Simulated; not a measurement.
C10H7O3W (charge +1)

The calculation's input:

```
crystal:
  periodic: [false, false, false]
  atoms:
    - {symbol: W, position_ang: [-0.003837, -0.004608, -0.646920]}
    - {symbol: C, position_ang: [1.399069, 0.866702, 1.059052]}
    - {symbol: C, position_ang: [0.218802, 1.633778, 1.063729]}
    - {symbol: C, position_ang: [-1.134416, 1.170519, 1.048727]}
    - {symbol: C, position_ang: [-1.631943, -0.152062, 1.088545]}
    - {symbol: C, position_ang: [-0.879026, -1.356648, 1.050654]}
    - {symbol: C, position_ang: [0.532294, -1.550010, 1.086842]}
    - {symbol: C, position_ang: [1.535368, -0.558854, 1.056136]}
    - {symbol: H, position_ang: [2.332761, 1.429026, 0.963392]}
    - {symbol: H, position_ang: [0.349964, 2.715904, 0.972166]}
    - {symbol: H, position_ang: [-1.892305, 1.953355, 0.942407]}
    - {symbol: H, position_ang: [-2.717245, -0.261490, 1.012603]}
    - {symbol: H, position_ang: [-1.470581, -2.271955, 0.945150]}
    - {symbol: H, position_ang: [0.875240, -2.585582, 1.010504]}
    - {symbol: H, position_ang: [2.560660, -0.928805, 0.955881]}
    - {symbol: C, position_ang: [1.588477, -0.015390, -1.920136]}
    - {symbol: O, position_ang: [2.489408, -0.022444, -2.625657]}
    - {symbol: C, position_ang: [-0.817033, 1.361553, -1.920160]}
    - {symbol: O, position_ang: [-1.278835, 2.134497, -2.626854]}
    - {symbol: C, position_ang: [-0.801913, -1.386819, -1.907498]}
    - {symbol: O, position_ang: [-1.254878, -2.170679, -2.608573]}
basis:
  gaussian: {orbitals: def2-TZVP, initial_orbitals: start.molden}
total_charge: 1
hamiltonian: {xc: pbe0, dispersion: d4}
scf: {omitted_lower_state_checks: [starts]}
output: {orbitals: {seedname: orbitals}}
```

Run with:

```sh
dft run in.yaml --threads 4 --pin off --events-out ev --progress --plain --max-ram 6963MiB
```

Geometry: r2SCAN-D4/def2-SVP; core potentials replace the inner electrons of W.

All numbers below come from an electronic-structure code, RKS PBE0-D4/def2-TZVP.

> What will maps of the electron density and electron localisation function show?

C–C (1.41 Å): ρ at the midpoint is about 2 e/Å³; the ELF peaks at about 0.95 between the atoms, as expected for localised, covalent bonding.
C–H (1.09 Å): the density is about 2.1 e/Å³ at the midpoint; the ELF climbs to about 1 towards the hydrogen, as it does in any bond to H; a covalent bond by its length.

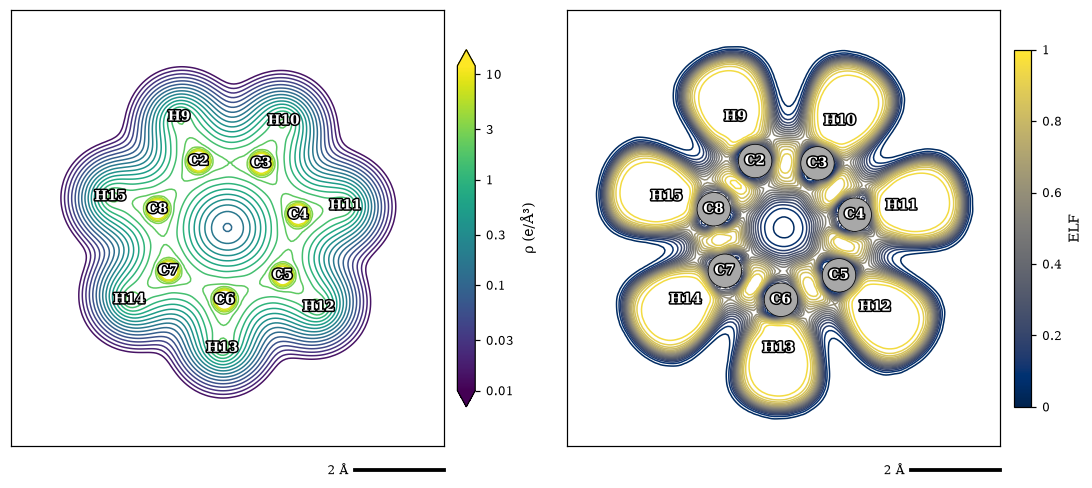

Computed electron density and electron localisation function on the plane of atoms C2, C3 and C4, in this order. Grey discs cover the atomic cores in the ELF map. 

Cost: the PBE0-D4/def2-TZVP single point behind this (21 atoms in its input) took 27 s of wall time on 4 threads of Arm Neoverse V2. The host was shared, and the program was a development build.
